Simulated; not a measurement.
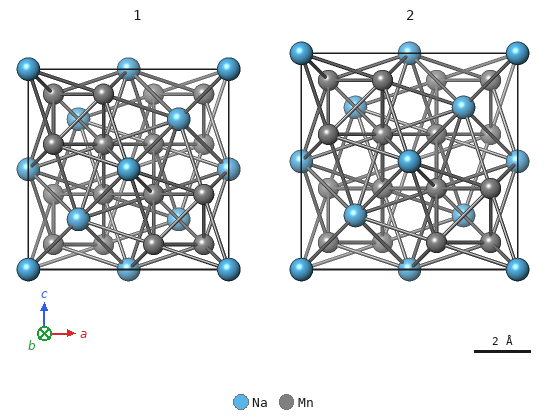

Two geometries of crystalline NaMn2 (built on the cubic Laves (C15)_227 type), drawn at one scale. One is the start of a relaxation, the other its converged end. A ball-and-stick model of the conventional cell (4 times the calculation's cell), seen along the b axis. Lengths and directions refer to the drawn axes.

Computed with DFT PBE, scalar-relativistic, plane waves, PAW. Set-up: plane-wave cutoff 420 eV; k-point mesh 10 × 10 × 10; occupations gaussian; smearing width 0.1 eV; collinear spin; cell and atoms relaxed; force threshold 0.01 eV/Å; at most 80 steps.

**Which geometry has the lower energy?**

Structure 2 is the relaxed one. Case: cubic Laves (C15) type (Fd-3m, No. 227). The atoms keep their places relative to the cell (all moves are under 0.005 Å). The volume changes by +25.6 %, with a = b = c 7.226 → 7.796 Å (+7.9 %). Some distances before and after: Na–Na 3.129 → 3.376 Å, Mn–Na 2.996 → 3.232 Å, Mn–Mn 2.555 → 2.756 Å. The space group stays Fd-3m (No. 227). The energy falls by 95.6 meV per atom in 4 accepted moves (7 points after the start). All forces vanish by symmetry, so only the cell relaxes. The pressure goes from 5.06 to 0.04 GPa. The line search rejected the trial step at point 3 of the run. The SCF was repeated twice at an unchanged geometry on a basis and grid sized afresh for the cell, which shifted the energy by 2.7 meV per atom at most. The run may lie on a higher electronic state than the lowest, so the end point isn't shown to be the ground-state structure.

Run time: the PBE cell relaxation behind this (6 atoms in its input) took 5.2 min on one thread of Arm Neoverse V2, with a peak memory of 0.7 GiB. The command was `dft run input.yaml --threads 1 --pin off --max-ram 2560MiB --backend cpu --events-out ev --progress --plain --runs-dir out`. The host was shared, and the program was a development build.
